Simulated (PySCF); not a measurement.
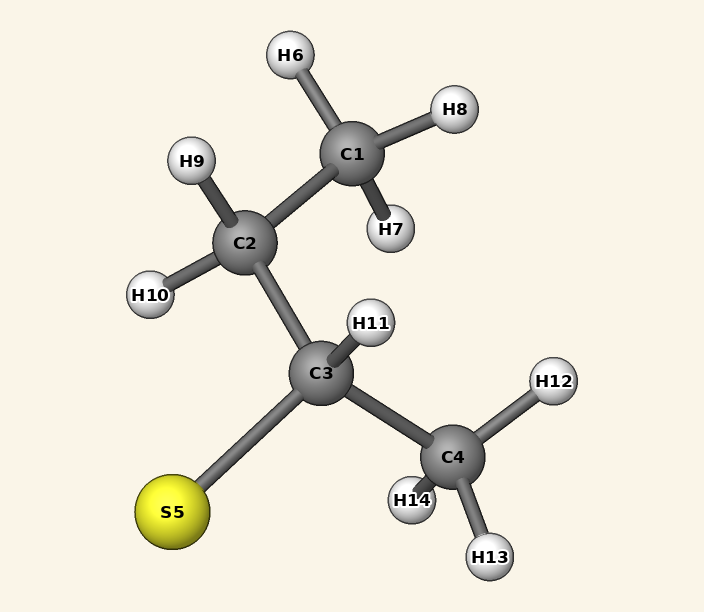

The questions are on isotropic NMR shieldings of the C atoms. The species has charge −1 and is a spin singlet. Geometry: an image of a reaction path computed with GFN2-xTB, not a minimum. Method: GIAO PBE0/pcSseg-1 NMR shielding, non-relativistic, gas phase (PySCF 2.14.0).

**Which C atom is the most shielded (lowest chemical shift)?**

C1 (171.7 ppm).

**Which C atom is the least shielded (highest chemical shift)?**

C2 (142.1 ppm).

**How wide is the range of C shifts?**

29.6 ppm.

Give the isotropic NMR shieldings of the C atoms atom by atom.

```
atom  σ (ppm)
  C1    171.7
  C2    142.1
  C3    145.0
  C4    156.6
```

The PBE0/pcSseg-1 NMR shielding run behind this (14 atoms in its input) took 20 s of wall time on one thread of Arm Neoverse N1, with a peak memory of 0.72 GiB. The host was shared with other jobs, which can slow a run.
